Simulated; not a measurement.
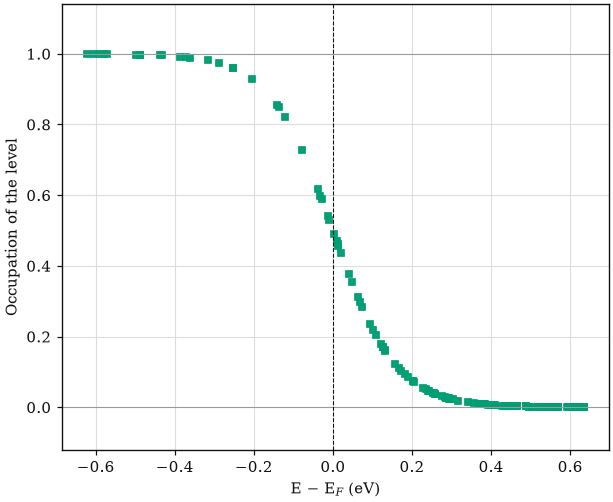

Occupations of the one-electron levels of the k mesh against their energy, from a run on Sr, space group Fd-3m, 2 atoms in the cell, with the program.

Name the smearing function and its width.

Answer. Fermi-Dirac smearing with a width of 0.08 eV. The occupations stay between 0 and 1 and have long exponential tails; the slope at the Fermi level is 1/(4 × width).

Cost: the run behind this (2 atoms in its input) took 62 s (wall time) on one thread (processor not recorded). The program was a development build.
